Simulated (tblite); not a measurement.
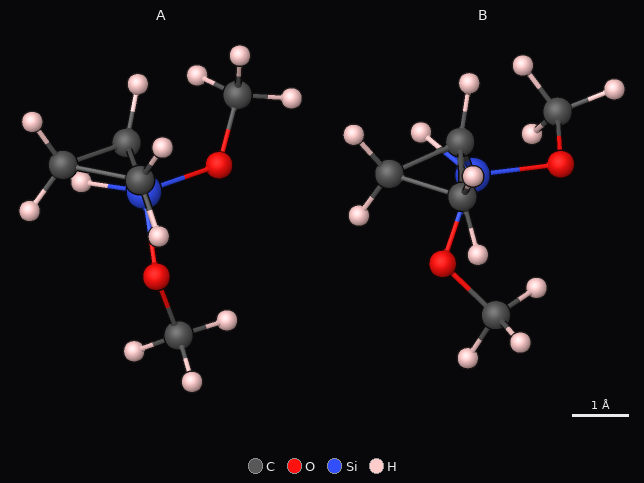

Two geometries of C5H12O2Si, drawn at one scale. One is the start of a relaxation, the other its converged end. Style: ball-and-stick. Shown from a free direction.

Computed with GFN2-xTB geometry optimisation, gas phase (tblite). 

### Which geometry has the lower energy?

Structure A is the relaxed one. Over 163 geometry steps the energy falls by 23.8 kcal/mol. The largest move after the best rigid fit is that of an H atom, 1.19 Å. Largest moves by element: H 1.19 Å, O 0.76 Å, C 0.42 Å, Si 0.33 Å. Near-neighbour distances that change, for instance: O–Si 1.698 → 1.616 Å, O–Si 1.708 → 1.630 Å, C–H 1.119 → 1.079 Å, C–H 1.129 → 1.091 Å. Among the angles between lasting bonds that change: Si–O–C 106.4° → 128.4°, C–O–Si 114.8° → 128.5°, Si–C–C 110.0° → 120.7°. Among other motions, torsion angles change about C–O by about 75°, O–Si by about 60°, O–Si by about 55°. The run took 1.4 s on 1 thread of Arm Neoverse V1, with other jobs on the host.
